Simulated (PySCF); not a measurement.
C6F4O2 (SMILES O=C1[C](F)C(=[F+])C(=O)C(F)=C1F) (charge +1, doublet)

Input file:

```
{"job": {"kind": "sp", "xc": "wB97X", "basis": "ma-def2-SVP", "d3": "d3bj", "grid": 2}, "charge": 1, "multiplicity": 2}
O      2.689152    -0.047774     0.012255
C      1.494818    -0.022338    -0.020846
C      0.670497    -1.245984    -0.234986
F      1.303875    -2.334329    -0.429149
C     -0.715788    -1.240781    -0.121052
F     -1.382053    -2.322195    -0.226963
C     -1.498540     0.021150     0.005130
O     -2.692810     0.047141    -0.028787
C     -0.674292     1.244761     0.219767
F     -1.307514     2.333167     0.414099
C      0.712121     1.239577     0.106090
F      1.378932     2.320549     0.212191
```

Command:

```sh
OMP_NUM_THREADS=1 python redox_run.py task.json out
```

Geometry: PBE0-D3(BJ)/def2-SVP.

The calculation used PySCF, DFT single point, gas phase, functional wB97X.

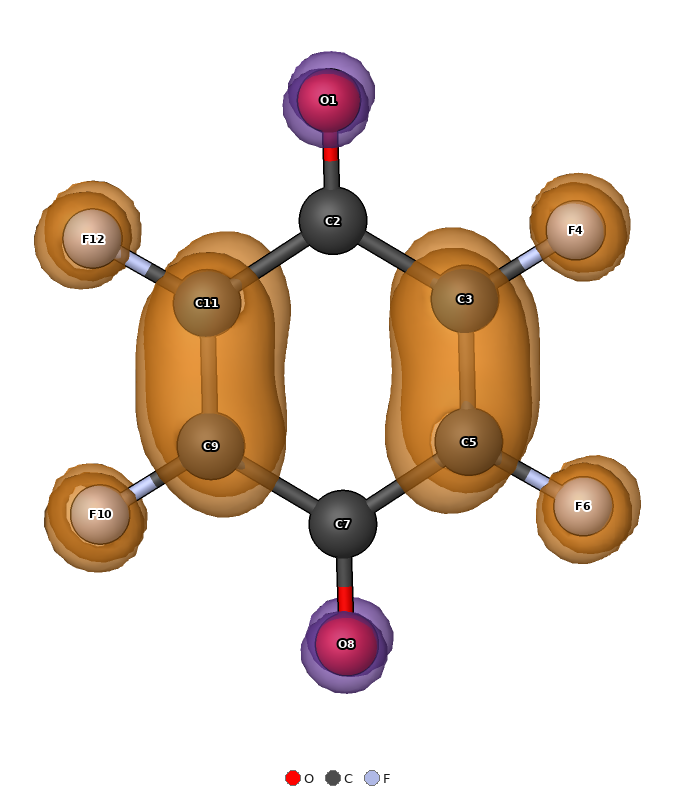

Figure 1. Isosurfaces of the spin density (α minus β) at +0.02 (orange) and −0.02 e/Å³ (purple), seen at a tilt.

Describe the spin distribution.

Answer. The unpaired spin (1 electron) lies mostly on C3 (about 0.2), C5 (about 0.2), C11 (about 0.2), C9 (about 0.2), F12 (about 0.1), F10 (about 0.1) and F6 (about 0.1), in electrons by Hirshfeld's partition.

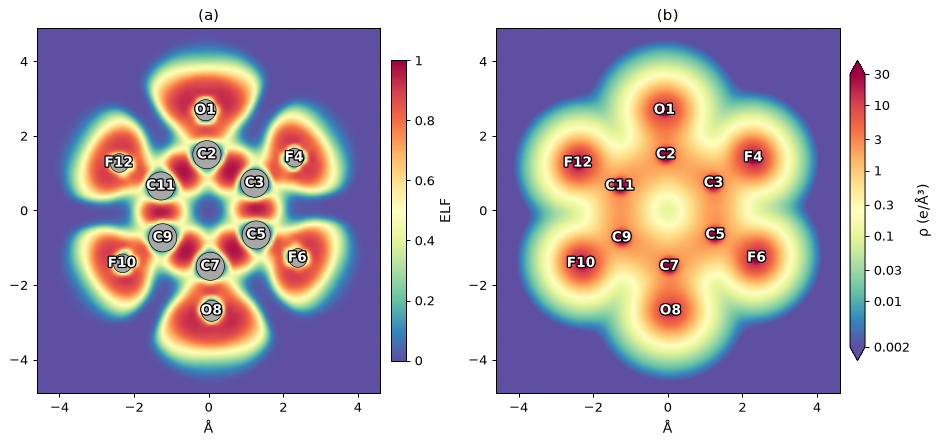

Figure 2. (a) electron localisation function; (b) total electron density on the molecular plane. Grey discs cover the atomic cores in the ELF map.

Interpret the plot.

Answer. The plane passes through O, C and F nuclei. C–O (1.20 Å): ρ is about 3.4 e/Å³ halfway; the ELF peaks at about 0.85 between the atoms: a multiple bond. C–F (1.27 Å): the density is about 2.8 e/Å³ at the midpoint; the ELF peaks at about 0.85 between the atoms: a polar covalent bond. C–C (1.39 Å): ρ at the midpoint is about 2.2 e/Å³; the ELF peaks at about 0.95 between the atoms; a covalent bond. C–C (1.49 Å): ρ at the midpoint is about 1.8 e/Å³; the ELF peaks at about 1 between the atoms (a shared electron pair). The ELF also peaks beside O8, F10, F6, F12, F4 and O1, away from the bonds: non-bonding electrons, paired or unpaired.

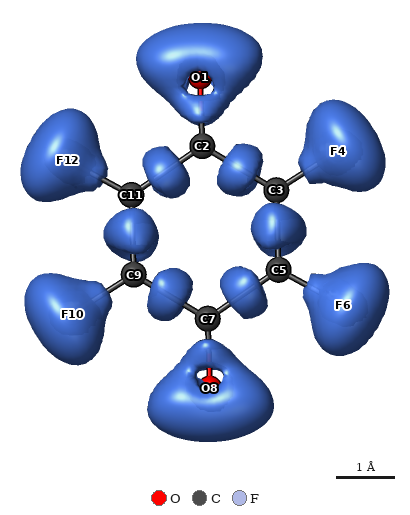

Figure 3. Isosurface of the ELF at 0.75 (blue), seen across its widest extent. Only the valence region is drawn (cores and ρ < 0.01 e/Å³ removed).

What do the ELF domains correspond to?

Answer. At this value the surface marks out six regions between bonded C–C atoms (shared pairs), four regions on F in which the atom's valence shell and bonds are merged and two regions on O in which the atom's valence shell and bonds are merged.

Cost: the PySCF run behind this (12 atoms in its input) took 32 s (wall time) on one thread of Arm Neoverse V2, with a peak memory of 1.3 GiB. The host was shared, so the time is rough.
